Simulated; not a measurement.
System: the Pu⁵²⁺ ion, configuration [Kr] 4d6 (4d3/2: 4, 4d5/2: 2). Method: Dirac Kohn-Sham, PBEsol, spin-unpolarised, spherical densities, finite nucleus; computed with the in-house radial solver.

```
Z 94
configuration [Kr] 4d6
relativity Dirac
functional pbe_sol,pbe_sol
spin unpolarised
j_filling energy
nucleus finite rms 5.8948 fm
c 137.035999084
```

Wanted: the large and small radial components of the 4d3/2 spinor.

The spinor has κ = 2: the large component has l = 2 and 1 radial node (r = 0.152 bohr), the small one has l = 1. The small component carries 0.41 % of the norm; ⟨r⟩ = 0.297 bohr and the eigenvalue is −3102 eV.

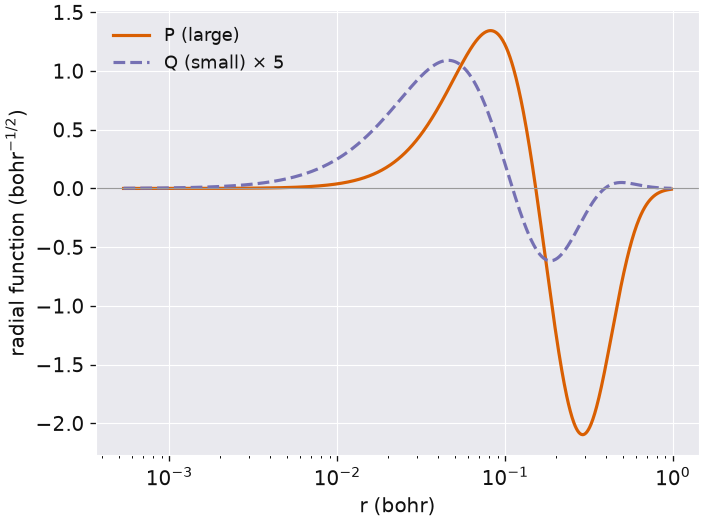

The run behind this took 0.16 s of wall time on one thread (processor not recorded).
